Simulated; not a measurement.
# 2H-WS₂ bilayer, 2H (AA'): electron bands in an electric field

2H-WS₂ bilayer, 2H (AA'), with a = 3.157 Å in the plane. A PBE calculation by the program (a plane-wave cutoff of 420 eV and 18 × 18 × 1 k-points). The field stands at right angles to the layer. Each panel has its zero at its own valence-band top.

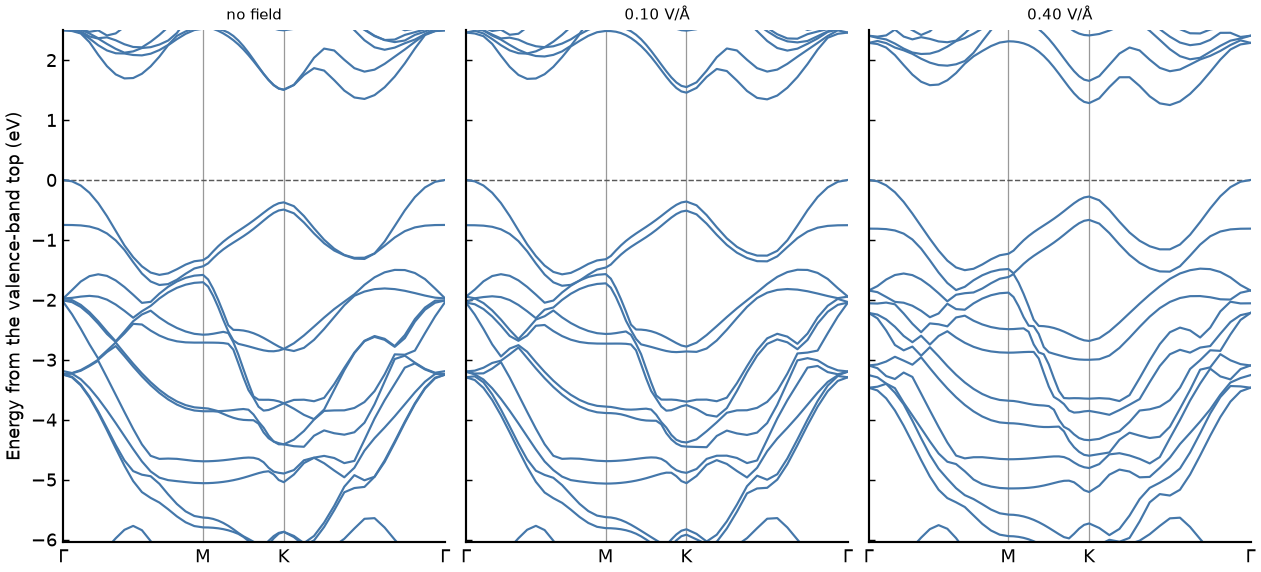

| field | gap on the path (eV) | smallest vertical gap (eV) | valence top | conduction bottom |
| --- | --- | --- | --- | --- |
| no field | 1.35 | 1.88 | Γ | between K and Γ (about 50 % of the way from K) |
| 0.10 V/Å | 1.35 | 1.82 | Γ | between K and Γ (about 50 % of the way from K) |
| 0.40 V/Å | 1.25 | 1.56 | Γ | between K and Γ (about 50 % of the way from K) |

The gap on this path is largest with no field, 1.35 eV, and smallest with 0.40 V/Å, 1.25 eV. PBE as a rule gives too small a gap, so the measured one is probably larger. Spin–orbit coupling is left out.

Measured cost of the runs behind these results (PBE-D3(BJ), WS2, 6 atoms, k-mesh 18×18×1, cutoff 420 eV), all on 2 threads of Intel Xeon at 2.50GHz (Skylake/Cascade Lake), shared host:

| run | runs | wall time |
| --- | --- | --- |
| SCF, bands and DOS | 1 | 49 s |
| SCF and bands | 2 | 51 to 52 s each |
